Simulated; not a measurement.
## Electronic structure of BCl2H2N···H2O in real space

```csv
atom,x (Å),y (Å),z (Å)
B,0.2459,0.6700,-0.3836
O,-0.1759,-0.3302,2.4373
H,-0.9931,-0.5549,1.9795
Cl,1.6047,-0.3511,-0.8232
Cl,-1.4076,0.1467,-0.7478
N,0.4482,1.9110,0.2182
H,1.3761,2.2751,0.3931
H,-0.3085,2.5654,0.3712
H,-0.0378,0.5904,2.1873
```

Method: RKS PBE0/def2-SVP.

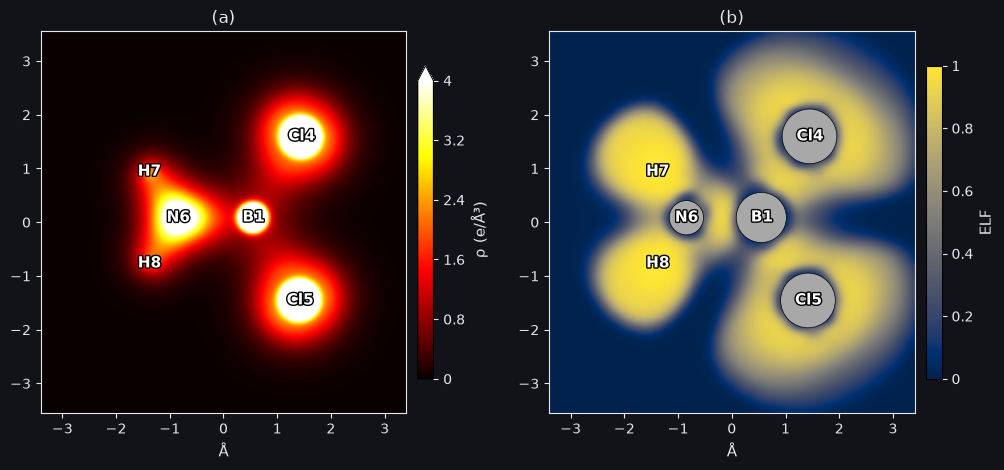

Figure 1. (a) electron density; (b) electron localisation function on the plane of atoms Cl4, B1 and N6. Grey discs cover the atomic cores in the ELF map.

Interpret the plot.

Answer. The plane passes through B, Cl, N and H nuclei.
B–N (1.39 Å): the density is about 2 e/Å³ at the midpoint; the ELF peaks at about 0.90 between the atoms; a short, strongly polar bond.
B–Cl (1.76 Å): ρ is about 1.3 e/Å³ halfway; the ELF peaks at about 0.90 between the atoms (a polar covalent bond).
N–H (1.01 Å): ρ is about 2.8 e/Å³ halfway; the ELF climbs to about 1 towards the hydrogen, as it does in any bond to H; a covalent bond by its length.
The ELF also peaks beside Cl5 and Cl4, away from the bonds: lone-pair regions.

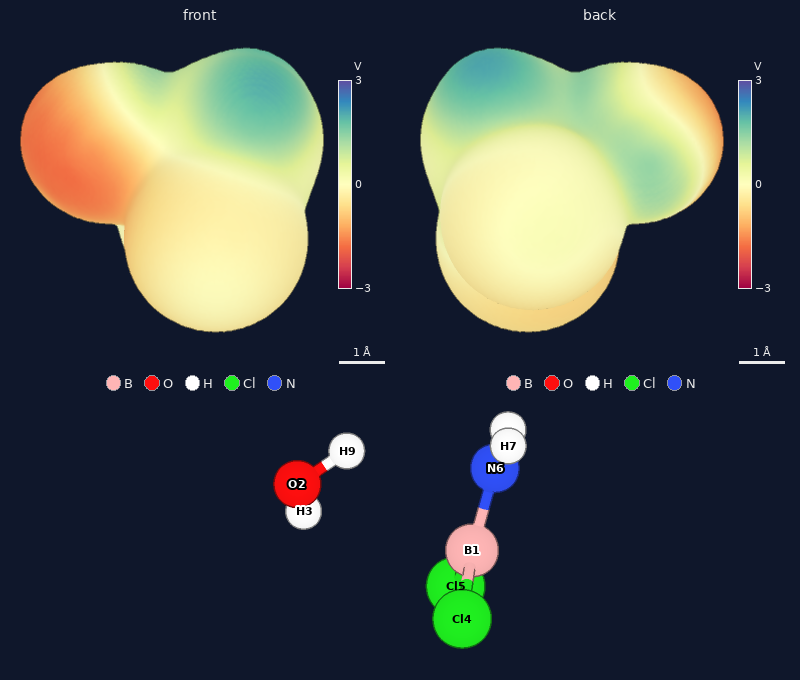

Figure 2. The electrostatic potential painted on the density surface at 0.001 e/bohr³, seen from the front and from behind; red is negative and blue positive. The bare structure is drawn below in the same view.

Which sites attract a positive test charge, and which a negative one?

Answer. A positive charge is drawn to the negative regions and a negative charge to the positive ones. The most negative region (about −1.7 V) lies over O2, the most positive (about +2.0 V) over H7 and H8. O2 is a likely acceptor of a hydrogen bond.

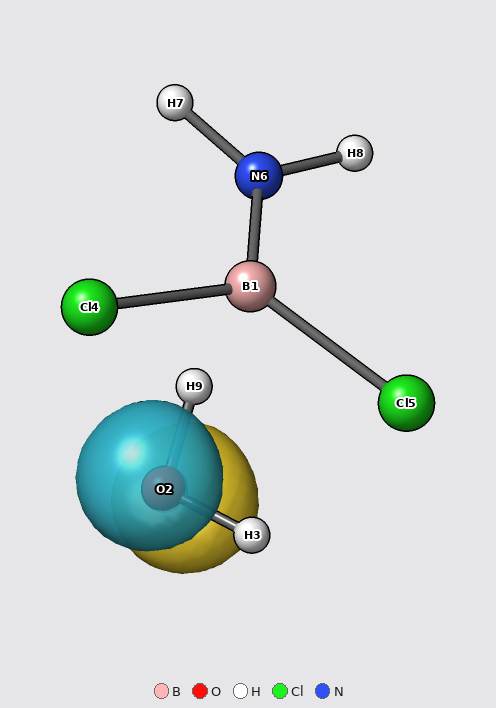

Figure 3. The HOMO at ±0.3 Å⁻³ᐟ² (yellow and cyan are the two phases), seen at an oblique angle.

Describe this orbital and give its energy.

Answer. Its weight (Hirshfeld) is mainly on O2 (about 85 %); largely a lone pair of O2. Its energy is −8.38 eV.

The PBE0/def2-SVP relaxation behind this (9 atoms in its input) took 21 s (wall time) on 2 threads of AMD EPYC 7R43 (Zen 3), with a peak memory of 0.21 GiB. The command was `dft run input.yaml --threads 2 --pin off --max-ram 3072MiB --backend cpu --events-out ev --progress --plain --runs-dir out`. The host was shared, so the time is rough. The program was a development build.
